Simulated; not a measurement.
# MgH20Cl2O10: geometry relaxation (part 1 of 3)

System: MgH20Cl2O10 (disordered cell, 33 atoms in the cell).
Method: DFT PBE-D3(BJ), scalar-relativistic, plane waves, PAW, no spin polarisation.

The run did not end well. It belongs to a series of runs on one base structure; here: start relaxed.

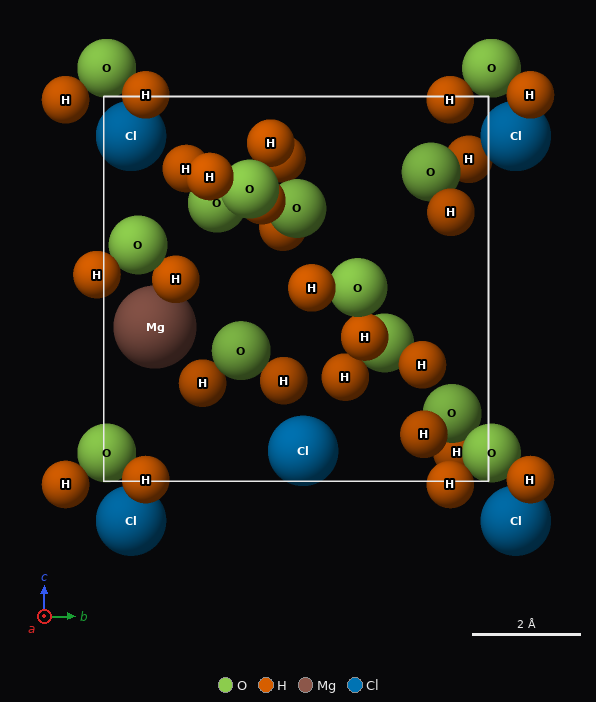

Fig. 1: The starting structure (spheres-only view of the cell of the calculation, along the a axis).

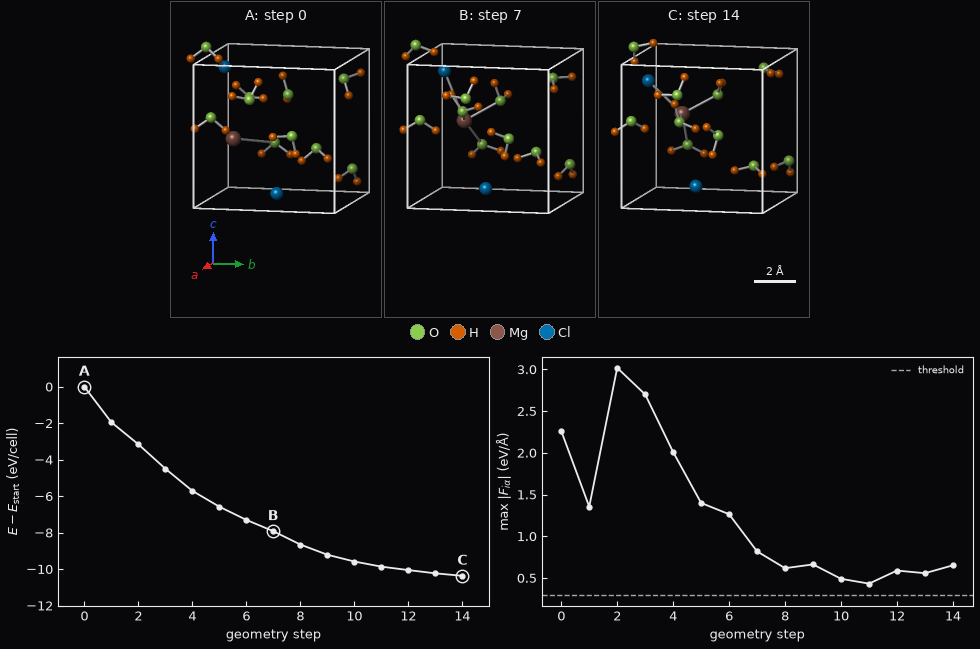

Fig. 2: Frames of the relaxation (ball-and-stick view of the cell of the calculation, seen slightly off an axis) above the curves, on which the letters mark them (the first geometry is step 0 here and step 1 in the log).

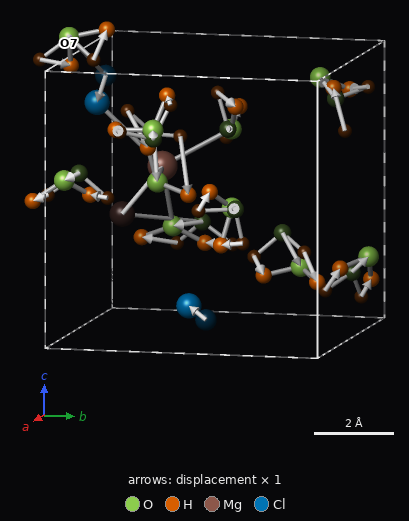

Fig. 3: Start (faint) and end (solid) with the displacements as white arrows, at true length (ball-and-stick view of the cell of the calculation, seen slightly off an axis). The relaxation stopped without meeting its thresholds, so the last structure isn't shown to be converged. After 14 geometry steps the energy has fallen by 10.365 eV per cell of the calculation. The largest force component goes from 2.3 to 0.65 eV/Å. The largest move is that of Mg31, 1.60 Å. By element the largest moves are Mg 1.60 Å, H 1.51 Å, O 1.23 Å, Cl 0.75 Å. The cell stays as it was. Among the contacts that change: O19–Mg31 3.487 → 2.004 Å, Mg31–Cl32 3.581 → 2.333 Å, O13–Mg31 2.915 → 2.034 Å, O7–Cl32 2.400 → 3.199 Å. New near contacts form: Mg31–Cl32 (3.58 → 2.33 Å), O13–Mg31 (2.92 → 2.03 Å), O19–Mg31 (3.49 → 2.00 Å), O1–Mg31 (2.62 → 1.95 Å). Among the angles that change: H3–O1–Mg31 80.6° → 118.5°, H5–O4–H6 104.0° → 111.5°, H23–O22–H24 104.0° → 99.1°. (Atoms are counted from 1 in the order of the input.)

These pictures come from the run below.

### Input
```yaml
crystal:
  lattice:
    - [7.15309, 0.0, 0.0]
    - [0.0, 7.15309, 0.0]
    - [0.0, 0.0, 7.15309]
  atoms:
    - { symbol: O, position: [0.1095486, 0.3572133, 0.3394226] }
    - { symbol: H, position: [0.1076237, 0.4678328, 0.2613574] }
    - { symbol: H, position: [0.0767555, 0.2567799, 0.2547332] }
    - { symbol: O, position: [0.1011026, 0.9054948, 0.1761162] }
    - { symbol: H, position: [0.0114505, 0.9177438, 0.0753838] }
    - { symbol: H, position: [0.2012695, 0.8321381, 0.1220797] }
    - { symbol: O, position: [0.6641066, 0.0077526, 0.0733267] }
    - { symbol: H, position: [0.7216271, 0.1090136, 0.0042459] }
    - { symbol: H, position: [0.6772771, -0.0993399, -0.0084796] }
    - { symbol: O, position: [0.8479881, 0.6607153, 0.5033452] }
    - { symbol: H, position: [0.8091117, 0.6782044, 0.3748255] }
    - { symbol: H, position: [0.9109442, 0.5408389, 0.5025007] }
    - { symbol: O, position: [0.5820541, 0.2950847, 0.7228274] }
    - { symbol: H, position: [0.6521105, 0.4107781, 0.7292847] }
    - { symbol: H, position: [0.6434761, 0.2145381, 0.8126835] }
    - { symbol: O, position: [0.4246796, 0.7298734, 0.3593441] }
    - { symbol: H, position: [0.4983837, 0.8283062, 0.3026587] }
    - { symbol: H, position: [0.4323871, 0.6279192, 0.2705721] }
    - { symbol: O, position: [0.3114743, 0.5020691, 0.7088046] }
    - { symbol: H, position: [0.3077962, 0.4632525, 0.8384746] }
    - { symbol: H, position: [0.190422, 0.4656674, 0.6602681] }
    - { symbol: O, position: [0.1225061, 0.8507801, 0.8036107] }
    - { symbol: H, position: [0.1914002, 0.9022058, 0.6989992] }
    - { symbol: H, position: [0.035103, 0.9487859, 0.8366276] }
    - { symbol: O, position: [0.8585034, 0.0891439, 0.6140599] }
    - { symbol: H, position: [0.8315745, 0.1872642, 0.524719] }
    - { symbol: H, position: [0.8895325, -0.017751, 0.5369546] }
    - { symbol: O, position: [0.9279849, 0.3792249, 0.759323] }
    - { symbol: H, position: [1.009116, 0.2758372, 0.7919309] }
    - { symbol: H, position: [0.8947544, 0.4337141, 0.8787433] }
    - { symbol: Mg, position: [0.3921153, 0.1329935, 0.4007669] }
    - { symbol: Cl, position: [0.3853628, 0.0709163, 0.8974583] }
    - { symbol: Cl, position: [0.7077077, 0.5182122, 0.0788468] }
basis:
  ecutwfc: 420.0
kpoints:
  mp_grid: { grid: [1, 1, 1] }
hamiltonian:
  xc: pbe
  dispersion: d3bj
scf:
  occupations: { method: fermi_dirac, width: 0.02 }
  lower_state_search: "off"
relax:
  f_tol: 0.3
  max_steps: 15
  adjacent_minimum: "off"
```

Launch command:
```bash
dft run input.yaml --threads 1 --pin off --max-ram 3072MiB --backend cpu --events-out ev --progress --plain --runs-dir out
```

### Log
```
Engine: dft, aarch64-unknown-linux-gnu
Pseudopotentials: kind: paw
Pseudopotential: O, paw, valence charge 6, recommended cutoff 420 eV (normal), O.paw
Pseudopotential: H, paw, valence charge 1, recommended cutoff 420 eV (normal), H.paw
Pseudopotential: Mg, paw, valence charge 10, recommended cutoff 420 eV (normal), Mg.paw
Pseudopotential: Cl, paw, valence charge 7, recommended cutoff 420 eV (normal), Cl.paw
Functional definition: PBE
  parameter kappa = 0.804
  parameter beta = 0.06672455060314922
  exchange = pbe_x(kappa = kappa, mu = beta*pi^2/3)
  correlation = pbe_c(beta = beta)
Crystal: 33 atoms, lattice volume = 366.000 Å³
Basis set: ecut = 420 eV, 7123 PW (Γ), exchange–correlation on 96×96×96 points (8 copies of the dense FFT grid, shifted against one another)
Bands: 85, of which v1, the nominal top of the filled ones, is band 52 counted from 1 (51 counted from 0)
Symmetry: 1 space group operations
Space group: P1 (ITA 1), of the structure as read, at distance tolerance 7.2e-5 Å
k-points: 1
Non-local potential: O, projectors of the file, l = 0: 2, l = 1: 2, l = 2: 1
Non-local potential: H, projectors of the file, l = 0: 2, l = 1: 1
Non-local potential: Mg, projectors of the file, l = 0: 3, l = 1: 2, l = 2: 1
Non-local potential: Cl, projectors of the file, l = 0: 2, l = 1: 2, l = 2: 2
PAW form: soft (Blöchl's): semilocal exchange-correlation on the pseudo side does not see the compensation charge
PAW one-centre angular grid: O, 110 points (default); XC on 64 Gauss nodes
PAW one-centre angular grid: H, 110 points (default); XC on 64 Gauss nodes
PAW one-centre angular grid: Mg, 110 points (default); XC on 64 Gauss nodes
PAW one-centre angular grid: Cl, 110 points (default); XC on 64 Gauss nodes
Initial density: superposition of atomic densities (neutral atoms: chi_scale 0, normalization atom), corrected by the library's trained network
Initial wavefunctions: pseudopotential atomic-orbital guess
Functional: x = pbe(κ = 0.804, μ = 0.2195149727645171), c = pbe(β = 0.06672455060314922)
SCF iter   1: F=—  HF=-10075.474815 eV  |F-HF|=—  |Δ(HF+E_count)|=         —  Δρ=1.24e-2  dr2=1.69e0  ethr=1.77e-3  ⟨swp⟩=6.0  Hψ=394  notcnv=0  defer=15
preconditioner: auto → Resta (q_TF=auto, 2.212 Å⁻¹)  ε∞=2.7  [insulator: Δε(μ)=0.412 eV  Ē_g=12.875 eV  σ=0.020 eV  W_gap=1.00  n_scr=80 (ndim 8)  ℏωp=16.9 eV  f_vac=0.163  D(μ)=0.01/eV (n_scr^D=0)  ε∞_Penn≈2.7]
SCF iter   2: F=—  HF=-10076.097088 eV  |F-HF|=—  |Δ(HF+E_count)|=   6.22e-1  Δρ=3.56e-2  dr2=1.01e1  ethr=1.63e-3  ⟨swp⟩=3.0  Hψ=110  notcnv=0  defer=27  recentre
SCF iter   3: F=—  HF=-10075.324625 eV  |F-HF|=—  |Δ(HF+E_count)|=   7.72e-1  Δρ=1.02e-2  dr2=1.09e0  ethr=1.63e-3  ⟨swp⟩=3.0  Hψ=72  notcnv=0  defer=27
SCF iter   4: F=—  HF=-10075.238508 eV  |F-HF|=—  |Δ(HF+E_count)|=   8.61e-2  Δρ=9.44e-3  dr2=4.94e-1  ethr=1.05e-3  ⟨swp⟩=2.0  Hψ=102  notcnv=0  defer=27
SCF iter   5: F=—  HF=-10075.253219 eV  |F-HF|=—  |Δ(HF+E_count)|=   1.47e-2  Δρ=9.92e-3  dr2=8.39e-1  ethr=4.75e-4  ⟨swp⟩=2.0  Hψ=78  notcnv=0  defer=27
SCF iter   6: F=—  HF=-10075.226150 eV  |F-HF|=—  |Δ(HF+E_count)|=   2.71e-2  Δρ=6.80e-3  dr2=3.33e-1  ethr=4.75e-4  ⟨swp⟩=2.0  Hψ=62  notcnv=0  defer=27
SCF iter   7: F=—  HF=-10075.214918 eV  |F-HF|=—  |Δ(HF+E_count)|=   1.12e-2  Δρ=5.57e-3  dr2=2.27e-1  ethr=3.20e-4  ⟨swp⟩=2.0  Hψ=62  notcnv=0  defer=27
SCF iter   8: F=—  HF=-10075.206507 eV  |F-HF|=—  |Δ(HF+E_count)|=   8.41e-3  Δρ=1.25e-3  dr2=5.56e-3  ethr=2.19e-4  ⟨swp⟩=1.0  Hψ=98  notcnv=0  defer=27
SCF iter   9: F=—  HF=-10075.206215 eV  |F-HF|=—  |Δ(HF+E_count)|=   2.92e-4  Δρ=1.20e-3  dr2=1.04e-2  ethr=5.34e-6  ⟨swp⟩=2.0  Hψ=105  notcnv=0  defer=27
SCF iter  10: F=—  HF=-10075.205962 eV  |F-HF|=—  |Δ(HF+E_count)|=   2.53e-4  Δρ=7.74e-4  dr2=5.07e-3  ethr=5.34e-6  ⟨swp⟩=1.0  Hψ=58  notcnv=0  defer=27
SCF iter  11: F=—  HF=-10075.205866 eV  |F-HF|=—  |Δ(HF+E_count)|=   9.63e-5  Δρ=1.38e-4  dr2=7.74e-5  ethr=9.62e-8  ⟨swp⟩=4.0  Hψ=258  notcnv=0
SCF iter  12: F=-10075.205850 eV  HF=-10075.205863 eV  |F-HF|=1.30e-5  |Δ(HF+E_count)|=   2.61e-6  Δρ=6.51e-5  dr2=2.17e-5  ethr=7.44e-8  ⟨swp⟩=3.0  Hψ=189  notcnv=0
SCF 1 converged in 12 iterations: F = -10075.205850 eV  dr2 = 2.17e-5
  greatest PAW one-centre occupation: 1.000 electrons in one spin orbital (limit 2), on the Mg atom at site 30 (counted from 0), in its partial waves of l = 0
relax step   1: F+E_penalty+E_count = -10075.20585022 eV  Δ(F+E_penalty+E_count) = +0.000e0 eV  max|allowed force component| = 2.262e0 eV/Å  Δτ_max = 0.0000 Å  (12 SCF iters, dr2 threshold 1.00e-4 eV, accepted)
Initial density: handed on by an earlier stage of this run
Initial wavefunctions: those handed on with the density
iter 1 solved again at ethr=1.24e-3 eV; its pass at ethr=3.10e-3 eV (dr2=1.29e0 eV) is discarded
SCF iter   1: F=—  HF=-10077.365948 eV  |F-HF|=—  |Δ(HF+E_count)|=         —  Δρ=2.52e-2  dr2=1.30e0  ethr=1.24e-3  ⟨swp⟩=1.0  Hψ=401  notcnv=0  defer=14
preconditioner: auto → Resta (q_TF=auto, 2.212 Å⁻¹)  ε∞=2.4  [insulator: Δε(μ)=0.608 eV  Ē_g=15.688 eV  σ=0.020 eV  W_gap=1.00  n_scr=80 (ndim 8)  ℏωp=18.8 eV  f_vac=0.158  D(μ)=0.00/eV (n_scr^D=0)  ε∞_Penn≈2.4]
SCF iter   2: F=—  HF=-10077.378977 eV  |F-HF|=—  |Δ(HF+E_count)|=   1.30e-2  Δρ=3.26e-2  dr2=7.80e0  ethr=1.24e-3  ⟨swp⟩=3.0  Hψ=96  notcnv=0  defer=14  recentre
SCF iter   3: F=—  HF=-10077.326597 eV  |F-HF|=—  |Δ(HF+E_count)|=   5.24e-2  Δρ=1.91e-2  dr2=1.02e0  ethr=1.24e-3  ⟨swp⟩=3.0  Hψ=108  notcnv=0  defer=17
SCF iter   4: F=—  HF=-10077.241607 eV  |F-HF|=—  |Δ(HF+E_count)|=   8.50e-2  Δρ=1.23e-2  dr2=6.16e-1  ethr=9.83e-4  ⟨swp⟩=2.0  Hψ=65  notcnv=0  defer=19
SCF iter   5: F=—  HF=-10077.154068 eV  |F-HF|=—  |Δ(HF+E_count)|=   8.75e-2  Δρ=2.69e-3  dr2=2.84e-2  ethr=5.93e-4  ⟨swp⟩=3.0  Hψ=68  notcnv=0  defer=23
SCF iter   6: F=—  HF=-10077.154468 eV  |F-HF|=—  |Δ(HF+E_count)|=   4.00e-4  Δρ=1.77e-3  dr2=1.36e-2  ethr=2.73e-5  ⟨swp⟩=2.0  Hψ=134  notcnv=0  defer=26
SCF iter   7: F=—  HF=-10077.153600 eV  |F-HF|=—  |Δ(HF+E_count)|=   8.68e-4  Δρ=9.06e-4  dr2=6.59e-3  ethr=1.31e-5  ⟨swp⟩=2.0  Hψ=106  notcnv=0  defer=26
SCF iter   8: F=—  HF=-10077.153327 eV  |F-HF|=—  |Δ(HF+E_count)|=   2.73e-4  Δρ=2.58e-4  dr2=3.38e-4  ethr=6.34e-6  ⟨swp⟩=1.0  Hψ=59  notcnv=0  defer=26
SCF iter   9: F=—  HF=-10077.153365 eV  |F-HF|=—  |Δ(HF+E_count)|=   3.85e-5  Δρ=1.87e-4  dr2=2.14e-4  ethr=3.25e-7  ⟨swp⟩=2.0  Hψ=91  notcnv=0  defer=26
SCF iter  10: F=—  HF=-10077.153376 eV  |F-HF|=—  |Δ(HF+E_count)|=   1.07e-5  Δρ=1.59e-4  dr2=2.25e-4  ethr=2.06e-7  ⟨swp⟩=2.0  Hψ=62  notcnv=0  defer=26
[...]
WARN: dispersion: an atom stands within reach of a switch of its C6 between two reference coordination numbers of its element: through that C6 alone, e_disp changes by 0.025 eV or more while the distances to its neighbours run over a stretch of 0.05 Å that contains this geometry (sites counted from 0 in the run's list of atoms or, in a supercell that it derives, in that cell's: here a list of 33) — site 30 (Mg): coordination number 1.143 (about 0.94 to 1.34 with every neighbour 0.05 Å farther or nearer), switch near 1.456 between the references 0.963 (weight 0.92) and 1.950 (weight 0.08), e_disp changing by some 0.03 eV. This is how the published method behaves, and the energy and the forces stay consistent. Where you compare this geometry's total energy with another's, compare their components.e_disp too, and, where the geometries are yours to choose, keep both on one side of the switch, which a site's coordination number tells: a relaxation that ends in reach of it can search the other side under relax.adjacent_minimum: search, except where no move that the cell, the constraints and the symmetry allow carries the atom there
relax step   2: F+E_penalty+E_count = -10077.15334049 eV  Δ(F+E_penalty+E_count) = -1.947e0 eV  max|allowed force component| = 1.355e0 eV/Å  Δτ_max = 0.1967 Å  (11 SCF iters, dr2 threshold 1.00e-4 eV, accepted)
preconditioner: auto → Resta (q_TF=auto, 2.212 Å⁻¹)  ε∞=2.5  [insulator: Δε(μ)=0.763 eV  Ē_g=15.596 eV  σ=0.020 eV  W_gap=1.00  n_scr=80 (ndim 8)  ℏωp=18.8 eV  f_vac=0.166  D(μ)=0.00/eV (n_scr^D=0)  ε∞_Penn≈2.5]
WARN: dispersion: an atom stands within reach of a switch of its C6 between two reference coordination numbers of its element: through that C6 alone, e_disp changes by 0.025 eV or more while the distances to its neighbours run over a stretch of 0.05 Å that contains this geometry (sites counted from 0 in the run's list of atoms or, in a supercell that it derives, in that cell's: here a list of 33) — site 30 (Mg): coordination number 1.603 (about 1.40 to 1.81 with every neighbour 0.05 Å farther or nearer), switch near 1.456 between the references 1.950 (weight 0.76) and 0.963 (weight 0.24), e_disp changing by some 0.05 eV. This is how the published method behaves, and the energy and the forces stay consistent. Where you compare this geometry's total energy with another's, compare their components.e_disp too, and, where the geometries are yours to choose, keep both on one side of the switch, which a site's coordination number tells: a relaxation that ends in reach of it can search the other side under relax.adjacent_minimum: search, except where no move that the cell, the constraints and the symmetry allow carries the atom there
relax step   3: F+E_penalty+E_count = -10078.36130255 eV  Δ(F+E_penalty+E_count) = -1.208e0 eV  max|allowed force component| = 3.019e0 eV/Å  Δτ_max = 0.1991 Å  (8 SCF iters, dr2 threshold 1.00e-4 eV, accepted)
preconditioner: auto → Resta (q_TF=auto, 2.212 Å⁻¹)  ε∞=2.4  [insulator: Δε(μ)=1.070 eV  Ē_g=15.735 eV  σ=0.020 eV  W_gap=1.00  n_scr=80 (ndim 8)  ℏωp=18.8 eV  f_vac=0.183  D(μ)=0.00/eV (n_scr^D=0)  ε∞_Penn≈2.4]
relax step   4: F+E_penalty+E_count = -10079.69803063 eV  Δ(F+E_penalty+E_count) = -1.337e0 eV  max|allowed force component| = 2.700e0 eV/Å  Δτ_max = 0.1950 Å  (7 SCF iters, dr2 threshold 1.00e-4 eV, accepted)
preconditioner: auto → Resta (q_TF=auto, 2.212 Å⁻¹)  ε∞=2.4  [insulator: Δε(μ)=1.622 eV  Ē_g=15.903 eV  σ=0.020 eV  W_gap=1.00  n_scr=80 (ndim 8)  ℏωp=18.8 eV  f_vac=0.196  D(μ)=0.00/eV (n_scr^D=0)  ε∞_Penn≈2.4]
relax step   5: F+E_penalty+E_count = -10080.91149709 eV  Δ(F+E_penalty+E_count) = -1.213e0 eV  max|allowed force component| = 2.009e0 eV/Å  Δτ_max = 0.1950 Å  (6 SCF iters, dr2 threshold 1.00e-4 eV, accepted)
preconditioner: auto → Resta (q_TF=auto, 2.212 Å⁻¹)  ε∞=2.4  [insulator: Δε(μ)=2.271 eV  Ē_g=16.105 eV  σ=0.020 eV  W_gap=1.00  n_scr=80 (ndim 8)  ℏωp=18.8 eV  f_vac=0.202  D(μ)=0.00/eV (n_scr^D=0)  ε∞_Penn≈2.4]
relax step   6: F+E_penalty+E_count = -10081.78173088 eV  Δ(F+E_penalty+E_count) = -8.702e-1 eV  max|allowed force component| = 1.400e0 eV/Å  Δτ_max = 0.1910 Å  (6 SCF iters, dr2 threshold 1.00e-4 eV, accepted)
preconditioner: auto → Resta (q_TF=auto, 2.212 Å⁻¹)  ε∞=2.3  [insulator: Δε(μ)=2.806 eV  Ē_g=16.231 eV  σ=0.020 eV  W_gap=1.00  n_scr=80 (ndim 8)  ℏωp=18.8 eV  f_vac=0.209  D(μ)=0.00/eV (n_scr^D=0)  ε∞_Penn≈2.3]
relax step   7: F+E_penalty+E_count = -10082.50405372 eV  Δ(F+E_penalty+E_count) = -7.223e-1 eV  max|allowed force component| = 1.265e0 eV/Å  Δτ_max = 0.1950 Å  (6 SCF iters, dr2 threshold 1.00e-4 eV, accepted)
preconditioner: auto → Resta (q_TF=auto, 2.212 Å⁻¹)  ε∞=2.3  [insulator: Δε(μ)=3.236 eV  Ē_g=16.615 eV  σ=0.020 eV  W_gap=1.00  n_scr=80 (ndim 8)  ℏωp=19.0 eV  f_vac=0.216  D(μ)=0.00/eV (n_scr^D=0)  ε∞_Penn≈2.3]
relax step   8: F+E_penalty+E_count = -10083.12559514 eV  Δ(F+E_penalty+E_count) = -6.215e-1 eV  max|allowed force component| = 8.193e-1 eV/Å  Δτ_max = 0.1952 Å  (6 SCF iters, dr2 threshold 1.00e-4 eV, accepted)
preconditioner: auto → Resta (q_TF=auto, 2.212 Å⁻¹)  ε∞=2.3  [insulator: Δε(μ)=3.672 eV  Ē_g=16.699 eV  σ=0.020 eV  W_gap=1.00  n_scr=80 (ndim 8)  ℏωp=19.0 eV  f_vac=0.226  D(μ)=0.00/eV (n_scr^D=0)  ε∞_Penn≈2.3]
relax step   9: F+E_penalty+E_count = -10083.85509779 eV  Δ(F+E_penalty+E_count) = -7.295e-1 eV  max|allowed force component| = 6.183e-1 eV/Å  Δτ_max = 0.1948 Å  (6 SCF iters, dr2 threshold 1.00e-4 eV, accepted)
preconditioner: auto → Resta (q_TF=auto, 2.212 Å⁻¹)  ε∞=2.3  [insulator: Δε(μ)=3.888 eV  Ē_g=16.740 eV  σ=0.020 eV  W_gap=1.00  n_scr=80 (ndim 8)  ℏωp=19.0 eV  f_vac=0.230  D(μ)=0.00/eV (n_scr^D=0)  ε∞_Penn≈2.3]
relax step  10: F+E_penalty+E_count = -10084.41483810 eV  Δ(F+E_penalty+E_count) = -5.597e-1 eV  max|allowed force component| = 6.633e-1 eV/Å  Δτ_max = 0.1963 Å  (6 SCF iters, dr2 threshold 1.00e-4 eV, accepted)
preconditioner: auto → Resta (q_TF=auto, 2.212 Å⁻¹)  ε∞=2.3  [insulator: Δε(μ)=4.016 eV  Ē_g=16.793 eV  σ=0.020 eV  W_gap=1.00  n_scr=80 (ndim 8)  ℏωp=19.0 eV  f_vac=0.232  D(μ)=0.00/eV (n_scr^D=0)  ε∞_Penn≈2.3]
relax step  11: F+E_penalty+E_count = -10084.78611218 eV  Δ(F+E_penalty+E_count) = -3.713e-1 eV  max|allowed force component| = 4.910e-1 eV/Å  Δτ_max = 0.1939 Å  (6 SCF iters, dr2 threshold 1.00e-4 eV, accepted)
preconditioner: auto → Resta (q_TF=auto, 2.212 Å⁻¹)  ε∞=2.3  [insulator: Δε(μ)=4.083 eV  Ē_g=16.829 eV  σ=0.020 eV  W_gap=1.00  n_scr=80 (ndim 8)  ℏωp=19.0 eV  f_vac=0.233  D(μ)=0.00/eV (n_scr^D=0)  ε∞_Penn≈2.3]
```

Time and hardware: the PBE-D3(BJ) relaxation behind this (33 atoms in its input) lasted 36 s of wall time on one thread of Arm Neoverse V2. The host was shared, so the time is rough. The program was a development build.
